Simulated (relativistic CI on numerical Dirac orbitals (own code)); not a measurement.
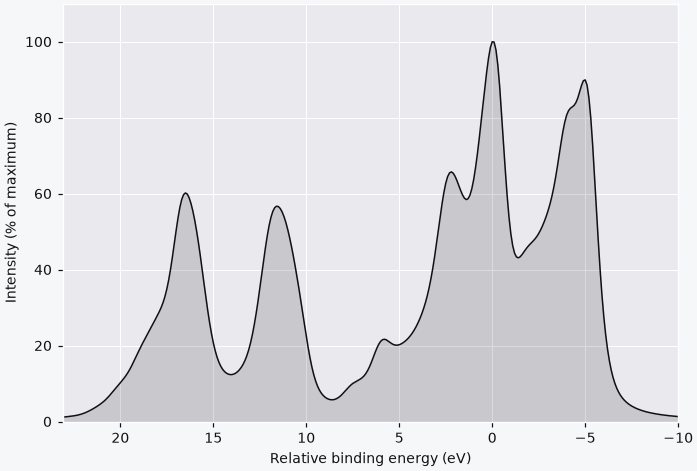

2p photoemission of nominal Co²⁺ (d⁷) with U_dd = 6.7, U_pd = 8.2, 10Dq = 1.2 (ligand 0.6), V(eg) = 1.7, V(t2g) = −0.73 eV, final-state hopping scaled by 0.8. Charge-transfer multiplet model of a cubic metal–ligand cluster, up to 2 ligand holes (L), atomic integrals computed for Dirac–Coulomb–Breit ions and scaled by 0.8, 300 K, Voigt broadening (Lorentzian 0.6 eV, Gaussian 0.8 eV). Energies are counted from the highest peak in the lower part of the range.

### Estimate the charge-transfer energy Δ and the make-up of the ground state.

Δ = 3.1 eV, below U_dd, on the charge-transfer side of the Zaanen–Sawatzky–Allen scheme. The ground state is 83 % d⁷ and 17 % d⁸L, with 7.18 d electrons and S = 1.49. The main maxima lie at −5.0 eV (90), 0.0 eV (100), 2.2 eV (66), 5.8 eV (22), 11.6 eV (57) and 16.5 eV (60), heights in % of the largest. The features below about 9 eV belong to the 2p₃/₂ hole, those above mostly to the 2p₁/₂ hole.
